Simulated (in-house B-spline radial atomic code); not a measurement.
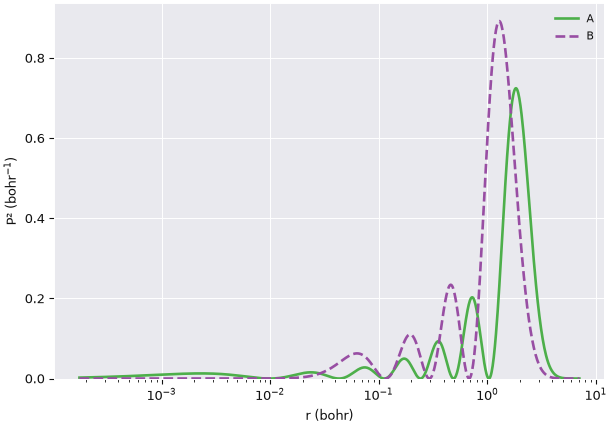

System: the flerovium ion Fl³⁺, configuration [Rn] 5f14 6d10 7s1 (high spin). Computed with an in-house B-spline radial code: scalar-relativistic (spin-free one-electron X2C) AM05, spin-polarised, spherical fractional occupations, Fermi nucleus, basis-set limit. Radial functions and radii carry no picture-change correction.

The plot shows the radial probability densities P² of 7s up and 6d up.

**Which curve belongs to which orbital?**

A is 7s up; B is 6d up. 6d up: outer maximum at 1.29 bohr, ⟨r⟩ = 1.51 bohr, 3 nodes, eigenvalue −44.2 eV; 7s up: outer maximum at 1.85 bohr, ⟨r⟩ = 2.03 bohr, 6 nodes, eigenvalue −41.1 eV.

Timing: the calculation behind this took 0.57 s of wall time on one thread (processor not recorded).
